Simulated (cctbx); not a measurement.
# What bonding does to the structure factors of TiCo₃

TiCo₃ (space group Pm3̄m, No. 221), with a = 3.570 Å. Static structure factors of the conventional cell, from a density by PBE in GPAW (a 450 eV cutoff and 7 × 7 × 7 k-points), are set against those of free spherical atoms at the same places. The geometry is the one relaxed with PBE. The run is spin-polarised and started ferromagnetic.

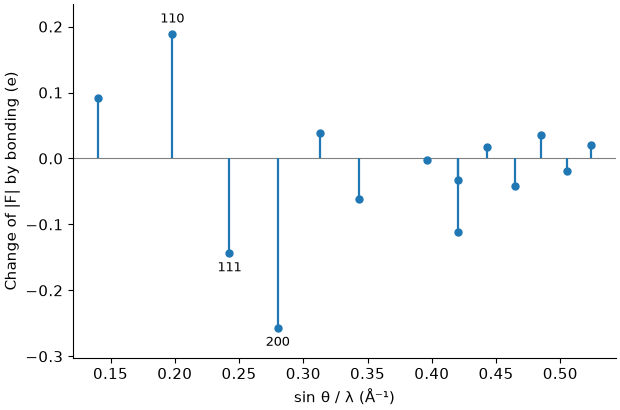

Among the reflections shown the largest change is on 200: |F| goes from 68.46 to 68.21 e, a change of −0.4 %.

| reflection | d (Å) | free atoms (e) | crystal (e) | change (e) |
| --- | --- | --- | --- | --- |
| 100 | 3.570 | 5.30 | 5.39 | 0.092 |
| 110 | 2.525 | 5.03 | 5.22 | 0.189 |
| 111 | 2.061 | 73.27 | 73.13 | −0.144 |
| 200 | 1.785 | 68.46 | 68.21 | −0.257 |
| 210 | 1.597 | 4.35 | 4.39 | 0.038 |
| 211 | 1.458 | 4.17 | 4.10 | −0.062 |
| 220 | 1.262 | 55.24 | 55.23 | −0.003 |
| 221 | 1.190 | 3.64 | 3.61 | −0.033 |

Whether TiCo₃ takes this structure at room conditions isn't tested here.

Values given without a source come from calculations.

Measured cost of this study's runs, whether or not they are used above (TiCo3), on shared hosts:

| program | run | level | atoms | k-mesh | cutoff | hardware | wall time |
| --- | --- | --- | --- | --- | --- | --- | --- |
| GPAW | SCF and density | PBE, spin-polarised | 4 | 7×7×7 | 450 eV | 4 MPI ranks of Arm Neoverse N1 | 33 s |
| cctbx | structure factors | – | – | – | – | 1 thread of Arm Neoverse N1 | 0.57 s |

Each time is that of one step. Some steps read the files of earlier runs, which need not all be listed here.
